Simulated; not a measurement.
# What SrZrO3 (model cell, started as cubic perovskite with Zr in the octahedra) distorts into

Aim: this structure of SrZrO3 (model cell, started as cubic perovskite with Zr in the octahedra) is to be tested for unstable modes, and one is followed downhill.

Main program and level: unnamed code; DFT PBEsol, scalar-relativistic, plane waves, PAW; PAW set soft_1.

The structure was built from a prototype and need not be the compound's stable phase.

## Step 1: Set-up

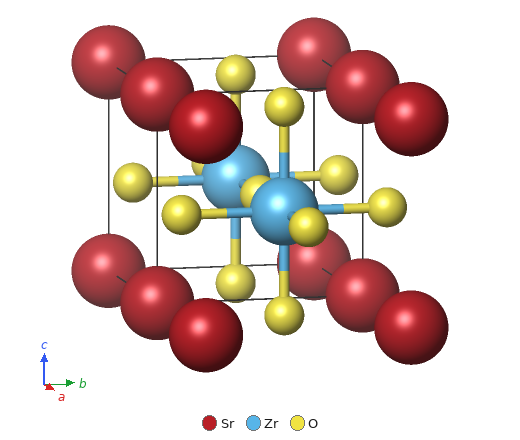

The starting structure, seen slightly off an axis (strontium red, zirconium blue, oxygen yellow). 2×1×1 cells are drawn. Some periodic images of atoms are drawn too.

## Step 2: Phonons on a q mesh

The cell comes from relaxations at this level that are not shown. Stability and thermal properties need the whole zone. Linear response on a 4×4×4 q mesh gives force constants as far as a supercell of that size would, and the tensors from the zone-centre run are typed in so that the long-range dipole term is interpolated apart.

File input.yaml:

```yaml
crystal:
  lattice:
    - [4.1298466918, 0.0, 0.0]
    - [0.0, 4.1298466918, 0.0]
    - [0.0, 0.0, 4.1298466918]
  atoms:
    - { symbol: Sr, position: [0.0, 0.0, 0.0] }
    - { symbol: Zr, position: [0.5, 0.5, 0.5] }
    - { symbol: O, position: [0.5, 0.5, 0.0] }
    - { symbol: O, position: [0.5, 0.0, 0.5] }
    - { symbol: O, position: [0.0, 0.5, 0.5] }
kpoints:
  mp_grid: { grid: [8, 8, 8] }
hamiltonian:
  xc: pbesol
  pseudopotentials: { kind: paw, paw: { folder: soft_1 }, xc_functional: pbe }
scf:
  occupations: { method: fixed }
output:
  eigenvalues: true
phonons:
  method: dfpt
  qmesh: [4, 4, 4]
  temperatures: { t_max: 1000, t_step: 50 }
  qpath:
    path:
      - [[0.0, 0.0, 0.0], [0.0, 0.5, 0.0], [0.5, 0.5, 0.0], [0.0, 0.0, 0.0], [0.5, 0.5, 0.5], [0.0, 0.5, 0.0]]
      - [[0.5, 0.5, 0.5], [0.5, 0.5, 0.0]]
    npoints: 10
  non_analytic_term:
    high_frequency_dielectric_tensor: [[4.6311, 0.0, 0.0], [0.0, 4.6311, 0.0], [0.0, 0.0, 4.6311]]
    born_effective_charges:
      - { species: Sr, tensor: [[2.5774, 0.0, 0.0], [0.0, 2.5774, 0.0], [0.0, 0.0, 2.5774]] }
      - { species: Zr, tensor: [[6.0041, 0.0, 0.0], [0.0, 6.0041, 0.0], [0.0, 0.0, 6.0041]] }
      - { species: O, tensor: [[-1.8583, 0.0, 0.0], [0.0, -1.8583, 0.0], [0.0, 0.0, -4.8648]] }
      - { species: O, tensor: [[-1.8583, 0.0, 0.0], [0.0, -4.8648, 0.0], [0.0, 0.0, -1.8583]] }
      - { species: O, tensor: [[-4.8648, 0.0, 0.0], [0.0, -1.8583, 0.0], [0.0, 0.0, -1.8583]] }
    source: "zone-centre run at this cell"
```

Command:

```bash
> dft run input.yaml --threads 4 --pin off --max-ram 16384MiB --backend cpu --events-out ev --progress --plain --runs-dir out
```

Numbers of over 12 decimals in the logs are rounded to 6 here.

The log of the run:

```text
Engine: dft, aarch64-unknown-linux-gnu
Pseudopotentials: kind: paw
Pseudopotential: Sr, paw, valence charge 10, recommended cutoff 420 eV (normal), soft_1/Sr.paw
Pseudopotential: Zr, paw, valence charge 12, recommended cutoff 420 eV (normal), soft_1/Zr.paw
Pseudopotential: O, paw, valence charge 6, recommended cutoff 420 eV (normal), soft_1/O.paw
Functional definition: PBEsol
  exchange = pbesol_x
  correlation = pbesol_c
Crystal: 5 atoms, lattice volume = 70.437 Å³
Basis set: ecut = 420 eV, 1357 PW (Γ), exchange–correlation on 60×60×60 points (8 copies of the dense FFT grid, shifted against one another)
Bands: 25, of which v1, the nominal top of the filled ones, is band 20 counted from 1 (19 counted from 0)
Symmetry: 48 space group operations
k-points: 35 of 512
Non-local potential: Sr, projectors of the file, l = 0: 3, l = 1: 2, l = 2: 2
Non-local potential: Zr, projectors of the file, l = 0: 3, l = 1: 2, l = 2: 2, l = 3: 1
Non-local potential: O, projectors of the file, l = 0: 2, l = 1: 2, l = 2: 1
PAW form: soft (Blöchl's): semilocal exchange-correlation on the pseudo side does not see the compensation charge
PAW frozen core: Sr, regenerated for the run's functional, and the local potential with it (the file was generated under x = pbe(κ = 0.804, μ = 0.219515), c = pbe(β = 0.066725))
PAW frozen core: Zr, regenerated for the run's functional, and the local potential with it (the file was generated under x = pbe(κ = 0.804, μ = 0.219515), c = pbe(β = 0.066725))
PAW frozen core: O, regenerated for the run's functional, and the local potential with it (the file was generated under x = pbe(κ = 0.804, μ = 0.219515), c = pbe(β = 0.066725))
PAW one-centre angular grid: Sr, 110 points (default); XC on 64 Gauss nodes
PAW one-centre angular grid: Zr, 590 points (default); XC on 64 Gauss nodes
PAW one-centre angular grid: O, 110 points (default); XC on 64 Gauss nodes
Initial density: superposition of atomic densities (chi_scale 0.1, normalization cell, long waves kept (reshape's long-wave potential 0.00 eV rms))
Initial wavefunctions: pseudopotential atomic-orbital guess
Functional: x = pbesol(κ = 0.804, μ = 0.123457), c = pbesol(β = 0.046)
SCF iter   1: F=—  HF=-9312.569570 eV  |F-HF|=—  |Δ(HF+E_count)|=         —  Δρ=5.72e-2  dr2=1.54e0  ethr=3.10e-3  ⟨swp⟩=5.6  Hψ=4092  notcnv=0  defer=76
preconditioner: auto → Resta (q_TF=auto, 2.483 Å⁻¹)  ε∞=3.7  [insulator: Δε(μ)=2.670 eV  Ē_g=16.218 eV  n_scr=18 (ndim 8)  ℏωp=26.5 eV  f_vac=0.000  ε∞_Penn≈3.7]
SCF iter   2: F=—  HF=-9312.370894 eV  |F-HF|=—  |Δ(HF+E_count)|=   1.99e-1  Δρ=2.55e-2  dr2=4.20e-1  ethr=3.10e-3  ⟨swp⟩=3.1  Hψ=1828  notcnv=0  defer=84
SCF iter   3: F=—  HF=-9312.351373 eV  |F-HF|=—  |Δ(HF+E_count)|=   1.95e-2  Δρ=1.37e-2  dr2=8.99e-2  ethr=1.05e-3  ⟨swp⟩=2.5  Hψ=1440  notcnv=0  defer=91
SCF iter   4: F=—  HF=-9312.357301 eV  |F-HF|=—  |Δ(HF+E_count)|=   5.93e-3  Δρ=2.67e-3  dr2=3.30e-3  ethr=2.25e-4  ⟨swp⟩=2.6  Hψ=1594  notcnv=0  defer=95
SCF iter   5: F=—  HF=-9312.359463 eV  |F-HF|=—  |Δ(HF+E_count)|=   2.16e-3  Δρ=2.93e-4  dr2=5.13e-5  ethr=8.25e-6  ⟨swp⟩=2.5  Hψ=1611  notcnv=0  defer=97
SCF iter   6: F=—  HF=-9312.359524 eV  |F-HF|=—  |Δ(HF+E_count)|=   6.04e-5  Δρ=7.41e-5  dr2=5.62e-6  ethr=1.28e-7  ⟨swp⟩=2.2  Hψ=1498  notcnv=0  defer=91
SCF iter   7: F=—  HF=-9312.359529 eV  |F-HF|=—  |Δ(HF+E_count)|=   5.62e-6  Δρ=1.77e-5  dr2=2.63e-7  ethr=1.41e-8  ⟨swp⟩=2.2  Hψ=1342  notcnv=0  defer=82
SCF iter   8: F=—  HF=-9312.359530 eV  |F-HF|=—  |Δ(HF+E_count)|=   5.54e-7  Δρ=2.40e-6  dr2=2.84e-9  ethr=6.58e-10  ⟨swp⟩=2.2  Hψ=1428  notcnv=0  defer=68
SCF iter   9: F=—  HF=-9312.359530 eV  |F-HF|=—  |Δ(HF+E_count)|=   2.72e-9  Δρ=4.13e-7  dr2=1.05e-10  ethr=7.09e-12  ⟨swp⟩=2.3  Hψ=1555  notcnv=0  defer=68
SCF iter  10: F=-9312.359530 eV  HF=-9312.359530 eV  |F-HF|=1.82e-12  |Δ(HF+E_count)|=  3.09e-11  Δρ=5.50e-8  dr2=1.35e-12  ethr=1.00e-12  ⟨swp⟩=15.5  Hψ=6608  notcnv=0
SCF 1 converged in 10 iterations: F = -9312.359530 eV  dr2 = 1.35e-12
  greatest PAW one-centre occupation: 0.997 electrons in one spin orbital (limit 2), on the Zr atom at site 1 (counted from 0), in its partial waves of l = 0
NSCF: frozen V_eff on 35 k-points
NSCF: frozen V_eff on 125 k-points
DFPT response loops at q = (0, 0, 0) (fractional): preconditioner auto → none (the input reference at scf.mixing.eps_inf says where Resta's filter doesn't serve); β = 0.50; Broyden in place of MSR1
NSCF: frozen V_eff on 400 k-points
DFPT response loops at q = (0, 0, 0.25) (fractional): preconditioner auto → Resta (q_TF=auto, 2.483 Å⁻¹)  ε∞=4.3 (no band partly filled); β = 1.00, the filter's whole step (`scf.mixing.beta` (0.50) is not read by the response loops at its default; to damp them type it under 1.00, their step now; it binds the ground state too); Broyden in place of MSR1
NSCF: frozen V_eff on 250 k-points
DFPT response loops at q = (0, 0, -0.5) (fractional): mixed as the last ones told, above
NSCF: frozen V_eff on 640 k-points
DFPT response loops at q = (0, 0.25, 0.25) (fractional): mixed as the last ones told, above
NSCF: frozen V_eff on 400 k-points
DFPT response loops at q = (0, 0.25, -0.5) (fractional): mixed as the last ones told, above
NSCF: frozen V_eff on 250 k-points
DFPT response loops at q = (0, -0.5, -0.5) (fractional): mixed as the last ones told, above
NSCF: frozen V_eff on 1024 k-points
DFPT response loops at q = (0.25, 0.25, 0.25) (fractional): preconditioner auto → none (the input reference at scf.mixing.eps_inf says where Resta's filter doesn't serve); β = 0.50; Broyden in place of MSR1
NSCF: frozen V_eff on 640 k-points
DFPT response loops at q = (0.25, 0.25, -0.5) (fractional): preconditioner auto → Resta (q_TF=auto, 2.483 Å⁻¹)  ε∞=4.3 (no band partly filled); β = 1.00, the filter's whole step (`scf.mixing.beta` (0.50) is not read by the response loops at its default; to damp them type it under 1.00, their step now; it binds the ground state too); Broyden in place of MSR1
NSCF: frozen V_eff on 400 k-points
DFPT response loops at q = (0.25, -0.5, -0.5) (fractional): mixed as the last ones told, above
NSCF: frozen V_eff on 250 k-points
DFPT response loops at q = (-0.5, -0.5, -0.5) (fractional): preconditioner auto → none (the input reference at scf.mixing.eps_inf says where Resta's filter doesn't serve); β = 0.50; Broyden in place of MSR1
SCF converged after 10 iterations
Free energy (F): -9312.359530 eV
Harris-Foulkes:  -9312.359530 eV  (|F-HF|=1.82e-12)
Internal energy: -9312.359530 eV  (E = F + TS)
E sigma→0 (E₀):  -9312.359530 eV
Fermi energy:    9.033473 eV
--- Per-component energies (eV) ---
  E_band       = -169.887649
  E_kinetic    = 1056.531374
  E_local      = -2266.153362  (includes V_loc(G=0)·N_el)
  E_nonlocal   = 465.341637
  E_hartree    = 727.745161
  E_xc         = -542.580185
  E_vxc        = -613.924485  (∫ρ·V_xc dr)
  E_paw        = -6019.765130  (= ΣΔE_a)
  E_vpaw       = -267.175417  (= ΣTr[D̂ρ^β])
  E_aug_tail   = 0.002301  (compensation charges beyond the density's cutoff)
  E_ewald      = -2733.887259
  E_core_change = 0.405933  (= ΣΔE_core)
  E_smearing   = -0.000000  (= −TS)
  E_closure    = 0.000000  (closes the sum)
  Σ components = -9312.359530   (vs F -9312.359530, Δ=0.00e0)
--- Band table (eV; the first three rows and the last of 35) ---
  k-point 0: bands = [... 16 lower, 8.0039, 8.7720, 8.7720, 8.7720, 12.3463, 12.3463, 12.3463, 13.5476, ... 1 higher]
  k-point 1: bands = [... 16 lower, 7.8931, 8.2608, 8.7316, 8.7316, 12.4022, 12.7166, 12.7166, 13.8837, ... 1 higher]
  k-point 2: bands = [... 16 lower, 7.5184, 7.6487, 8.6749, 8.6749, 12.5489, 13.5882, 13.5882, 14.5580, ... 1 higher]
  k-point 34: bands = [... 16 lower, 5.5257, 9.0335, 9.0335, 9.0335, 15.1527, 15.1527, 15.1527, 16.4013, ... 1 higher]
--- Phonons (Γ-DFPT): 4 representative perturbations + reference (Σ response iterations 12) ---
  ASR residual: 1.432e-4 → 0.000e0 eV/Å²; symmetrization residual: 3.539e-6 eV/Å²
  ASR residual per site (eV/Å²): 1.43e-4 9.54e-5 8.52e-6 8.52e-6 8.52e-6
  Γ frequencies (cm⁻¹): -85.23 -85.23 -85.23 0.00 0.00 0.00 88.16 88.16 88.16 191.57 191.57 191.57 565.36 565.36 565.36
--- Phonons (arbitrary-q DFPT): 10 irreducible q on the 4×4×4 mesh ---
  q = [0.0000, 0.0000, 0.0000] (star 1, of the zone-centre solve; hermiticity 4.30e-7, symmetrization 1.31e-13): -85.23 -85.23 -85.23 0.00 0.00 0.00 88.16 88.16 88.16 191.57 191.57 191.57 565.36 565.36 565.36
  q = [0.0000, 0.0000, 0.2500] (star 6, 9 solved perturbations in 1560 linear systems a pass and spin channel, the states on 200 of 512 k-point pairs; hermiticity 2.25e-7, symmetrization 3.14e-14): -52.56 -52.56 48.22 48.22 112.58 122.35 146.43 146.43 171.10 197.92 197.92 373.92 561.50 561.50 771.99
  q = [0.0000, 0.0000, -0.5000] (star 3, 9 solved perturbations in 975 linear systems a pass and spin channel, the states on 125 of 512 k-point pairs; hermiticity 1.99e-7, symmetrization 3.16e-14): 30.71 30.71 56.56 56.56 138.10 146.28 162.51 162.51 209.82 226.49 226.49 407.61 557.25 557.25 779.25
  q = [0.0000, 0.2500, 0.2500] (star 12, 9 solved perturbations in 2460 linear systems a pass and spin channel, the states on 320 of 512 k-point pairs; hermiticity 2.69e-7, symmetrization 1.94e-14): -87.77 -39.38 10.00 72.88 108.41 138.79 160.29 175.50 199.61 245.05 283.61 374.70 557.71 594.31 792.99
  q = [0.0000, 0.2500, -0.5000] (star 12, 15 solved perturbations on 200 of 512 k-point pairs; hermiticity 2.01e-7, symmetrization 9.04e-15): -106.77 -8.90 31.55 46.87 121.82 149.25 184.78 188.00 226.26 288.84 308.04 396.36 553.53 599.05 803.87
  q = [0.0000, -0.5000, -0.5000] (star 3, 9 solved perturbations in 975 linear systems a pass and spin channel, the states on 125 of 512 k-point pairs; hermiticity 1.91e-7, symmetrization 1.89e-14): -171.50 -53.70 -53.70 58.62 135.82 179.97 179.97 226.07 226.07 356.69 356.69 372.49 549.43 612.54 821.64
  q = [0.2500, 0.2500, 0.2500] (star 8, 4 solved perturbations in 1376 linear systems a pass and spin channel, the states on 512 of 512 k-point pairs; hermiticity 2.02e-7, symmetrization 4.08e-14): -97.77 -73.10 -73.10 54.03 54.03 72.18 224.62 235.12 235.12 294.82 294.82 371.70 589.79 589.79 811.82
  q = [0.2500, 0.2500, -0.5000] (star 12, 9 solved perturbations in 2460 linear systems a pass and spin channel, the states on 320 of 512 k-point pairs; hermiticity 1.87e-7, symmetrization 4.49e-14): -125.11 -90.98 -69.31 44.51 46.26 75.33 227.75 244.50 293.73 313.06 314.71 385.35 585.17 599.11 823.36
  q = [0.2500, -0.5000, -0.5000] (star 6, 9 solved perturbations in 1560 linear systems a pass and spin channel, the states on 200 of 512 k-point pairs; hermiticity 1.69e-7, symmetrization 6.84e-15): -177.15 -112.74 -112.74 56.65 56.65 58.90 241.33 293.71 293.71 353.15 353.15 362.42 586.18 607.27 837.78
  q = [-0.5000, -0.5000, -0.5000] (star 1, 4 solved perturbations in 350 linear systems a pass and spin channel, the states on 125 of 512 k-point pairs; hermiticity 8.18e-8, symmetrization 3.48e-14): -182.74 -182.74 -182.74 55.62 55.62 55.62 317.63 317.63 317.63 351.93 351.93 351.93 601.90 601.90 850.54
  sum rule: each row above includes the acoustic sum rule's correction from the zone centre's row sums; it moved no ω² by more than (0.67 cm⁻¹)²
  mesh force constants: q→R imaginary residual 1.35e-18; ASR residual 1.432e-4 → 0.000e0 eV/Å²; symmetrization residual 2.132e-14 eV/Å²
  interpolated dispersion: 63 rows × 15 modes
  density of states and harmonic sums: on the 16×16×16 q-mesh, interpolated from the force constants of a 4×4×4 supercell (with the dipole–dipole term of supplied tensors)
  largest difference from the sums on the solved wave vectors: F 2.67e-3 eV, S 1.34e-5 and C_V 9.10e-6 eV/K
  zero-point energy: 0.238334 eV/cell   skipped modes (ω ≤ 0): 386, of them read as no rigid motion or as one in doubt: 383 (2.330e0 modes/cell left out, lowest -182.74 cm⁻¹)   left out of the sums: 1.55e-1 of the cell's modes: C_V's classical limit lies that fraction below 3 k_B per atom; for a crystal, a wire or a layer, F and S can be off by more, and a phonons.interpolated_qmesh denser along its periods is the remedy for the sampling
```

The job ended after 12 min (4 threads of Arm Neoverse V1, shared host; peak memory 2.2 GiB).

This step gave:

| Property | Result |
| --- | --- |
| gap on the k-mesh | 3.313 eV |
| volume per atom | 14.09 Å³ |
| sum-rule residual before enforcement | 1.43e-4 eV/Å² |
| lowest frequency on the path | -182.7 cm⁻¹ |
| point group | m-3m |
| highest frequency on the path or at a solved wavevector | 850.5 cm⁻¹ |
| highest optical mode at the zone centre (no LO-TO term) | 565.4 cm⁻¹ |
| lowest optical zone-centre mode | -85.23 cm⁻¹ |
| lowest mode on the q mesh (acoustic modes at Γ apart) | -182.7 cm⁻¹ |

Frequencies (cm⁻¹) solved at each irreducible wavevector; negative means imaginary. Frequencies by wavevector, by row:

| q in reciprocal lattice units | star | mode 1 | mode 2 | mode 3 | mode 4 | mode 13 | mode 14 | mode 15 |
| --- | --- | --- | --- | --- | --- | --- | --- | --- |
| 0 0 0 | 1 | -85.2 | -85.2 | -85.2 | 0 | 565.4 | 565.4 | 565.4 |
| 0 0 0.25 | 6 | -52.6 | -52.6 | 48.2 | 48.2 | 561.5 | 561.5 | 772 |
| 0 0 -0.5 | 3 | 30.7 | 30.7 | 56.6 | 56.6 | 557.2 | 557.2 | 779.2 |
| 0 0.25 0.25 | 12 | -87.8 | -39.4 | 10 | 72.9 | 557.7 | 594.3 | 793 |
| 0 0.25 -0.5 | 12 | -106.8 | -8.9 | 31.6 | 46.9 | 553.5 | 599 | 803.9 |
| 0 -0.5 -0.5 | 3 | -171.5 | -53.7 | -53.7 | 58.6 | 549.4 | 612.5 | 821.6 |
| 0.25 0.25 0.25 | 8 | -97.8 | -73.1 | -73.1 | 54 | 589.8 | 589.8 | 811.8 |
| 0.25 0.25 -0.5 | 12 | -125.1 | -91 | -69.3 | 44.5 | 585.2 | 599.1 | 823.4 |
| 0.25 -0.5 -0.5 | 6 | -177.2 | -112.7 | -112.7 | 56.6 | 586.2 | 607.3 | 837.8 |
| -0.5 -0.5 -0.5 | 1 | -182.7 | -182.7 | -182.7 | 55.6 | 601.9 | 601.9 | 850.5 |

Interpolated from a 4×4×4 q mesh, with the LO-TO term (at Γ the limit along the path; where Γ stands inside the path, tables give the limit on arrival). The phonon branches at the labelled points (cm⁻¹):

| point | branch 1 | branch 2 | branch 3 | branch 4 | branch 12 | branch 13 | branch 14 | branch 15 |
| --- | --- | --- | --- | --- | --- | --- | --- | --- |
| Γ | -85 | -85 | 0 | 0 | 343 | 565 | 565 | 760 |
| X | 31 | 31 | 57 | 57 | 408 | 557 | 557 | 779 |
| M | -172 | -54 | -54 | 59 | 372 | 549 | 612 | 822 |
| Γ | -85 | -85 | 0 | 0 | 343 | 565 | 565 | 760 |
| R | -183 | -183 | -183 | 56 | 352 | 602 | 602 | 850 |
| X | 31 | 31 | 57 | 57 | 408 | 557 | 557 | 779 |
| jump to R | -183 | -183 | -183 | 56 | 352 | 602 | 602 | 850 |
| M | -172 | -54 | -54 | 59 | 372 | 549 | 612 | 822 |

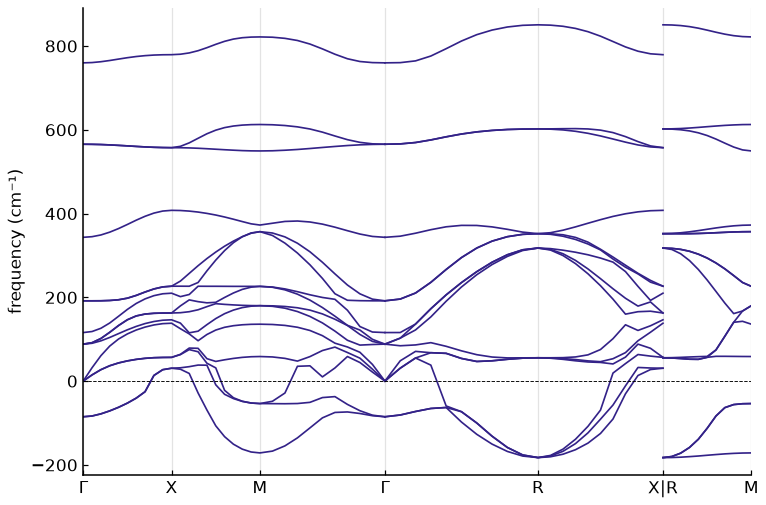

Phonon branches along the path.

Symmetry leaves 10 wavevectors to solve. The lowest mode among them, the acoustic zeros apart, lies at q = (-0.5, -0.5, -0.5) and is imaginary, 182.7i cm⁻¹, so the energy falls along it.

## Step 3: The mode frozen in, largest atomic shift 0 Å

The mode followed lies at q = (-0.5, -0.5, -0.5) with frequency 182.7i cm⁻¹ and is 3-fold degenerate, the softest among the wavevectors solved. At small amplitude the distorted cell has space group no. 167 by a symmetry search on the positions. The undistorted cell that holds it gives the zero of energy on the same k mesh.

System of this step: SrZrO3 (model cell, started as cubic perovskite with Zr in the octahedra). The structure is cubic, space group Pm-3m (No. 221). The conventional cell has a = 4.130 Å, b = 4.130 Å, c = 4.130 Å, α = 90.00°, β = 90.00°, γ = 90.00°. Nearest to Sr lie 12 O at 2.92 Å. Nearest to Zr lie 6 O at 2.06 Å. Nearest to O lie 2 Zr at 2.06 Å and 4 Sr at 2.92 Å. Farther neighbours and most contacts between anions are not listed.

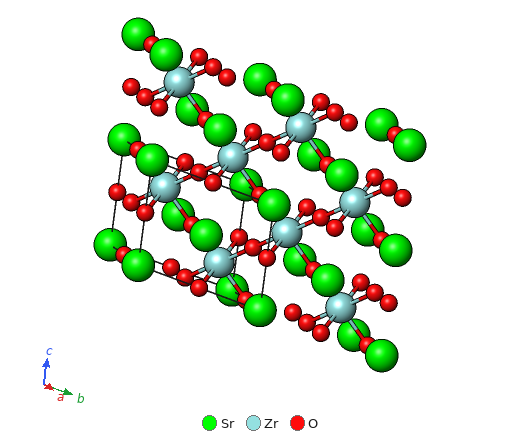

The cell of this step (strontium green, zirconium light teal, oxygen red). 1×2×2 cells are drawn. Some periodic images of atoms are drawn too.

File input.yaml:

```yaml
crystal:
  lattice:
    - [4.1298466918, 4.1298466918, 0.0]
    - [4.1298466918, 0.0, 4.1298466918]
    - [4.1298466918, 0.0, -4.1298466918]
  atoms:
    - { symbol: Sr, position: [0.0, 0.5, 0.5] }
    - { symbol: Sr, position: [0.0, 0.0, 1.0] }
    - { symbol: Zr, position: [0.5, 0.25, 0.75] }
    - { symbol: Zr, position: [0.5, 0.75, 0.25] }
    - { symbol: O, position: [0.5, 0.5, 0.5] }
    - { symbol: O, position: [0.5, 0.0, 0.0] }
    - { symbol: O, position: [0.0, 0.5, 0.0] }
    - { symbol: O, position: [0.0, 0.0, 0.5] }
    - { symbol: O, position: [0.5, 0.5, 0.0] }
    - { symbol: O, position: [0.5, 0.0, 0.5] }
kpoints:
  mp_grid: { grid: [6, 6, 6] }
hamiltonian:
  xc: pbesol
  pseudopotentials: { kind: paw, paw: { folder: soft_1 }, xc_functional: pbe }
scf:
  occupations: { method: gaussian, width: 0.02 }
output:
  forces: true
  stress: true
  eigenvalues: true
```

The log of the run:

```text
[...]
Crystal: 10 atoms, lattice volume = 140.874 Å³
Basis set: ecut = 420 eV, 2733 PW (Γ), exchange–correlation on 80×80×80 points (8 copies of the dense FFT grid, shifted against one another)
Bands: 50, of which v1, the nominal top of the filled ones, is band 40 counted from 1 (39 counted from 0)
Symmetry: 96 space group operations
[...]
k-points: 16 of 216
[...]
k-point 0: bands = [... 36 lower, 8.7720, 9.0335, 9.0335, 9.0335, 12.3464, 12.3464, 12.3464, 13.5477, ... 5 higher]
  k-point 1: bands = [... 36 lower, 8.5288, 8.8660, 8.8660, 8.9566, 12.6645, 12.6951, 12.6951, 13.9869, ... 5 higher]
  k-point 2: bands = [... 36 lower, 8.2401, 8.5041, 8.5041, 8.7529, 13.4070, 13.4070, 13.4799, 14.8630, ... 5 higher]
  k-point 15: bands = [... 36 lower, 8.0976, 8.3773, 8.5116, 8.7628, 13.3572, 14.4383, 14.9491, 14.9663, ... 5 higher]
[key lines of the parts left out:]
SCF converged after 8 iterations
Free energy (F): -18624.719160 eV
Fermi energy:    10.689932 eV
P = ⅓ Tr σ = 0.0050 GPa (0.050 kbar)
```

It took 2.3 s on 4 threads; peak memory 0.51 GiB.

Numbers from this step:

```
pressure                         : 0.005029 GPa
energy from the undistorted cell : 0 meV/atom
```

At this level the gap is 3.31 eV on the k-mesh of the self-consistent run, which can miss the band edges.

(Part 1 of 3 ends here.)

[Logs are printed without paths, hosts, clocks, repeated set-up lines and the standing remarks that a program may print on its own settings, such as how far it seeks lower states.]

[Hosts, paths, dates, database ids (printed as entryN), source tags and the programs' standing remarks are cut or masked in the printed files.]
